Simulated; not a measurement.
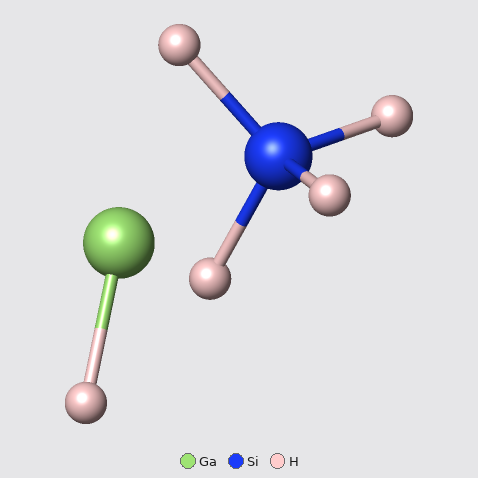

Harmonic vibrations computed with RKS PBE0-D4/def2-TZVP at a stationary point of the same level.

Q: Minimum or transition state?

A: A minimum: no imaginary frequency, and the lowest mode lies at 71 cm⁻¹.

Q: List the wavenumbers.

A: 15 modes: 71, 72, 182, 234, 392, 872, 907, 909, 957, 975, 1606, 2116, 2229, 2252, 2260 cm⁻¹.

Cost: the PBE0-D4/def2-TZVP vibrational analysis behind this (7 atoms in its input) took 55 s of wall time on 2 threads of Arm Neoverse V2. The host was shared with other jobs. The program was a development build.
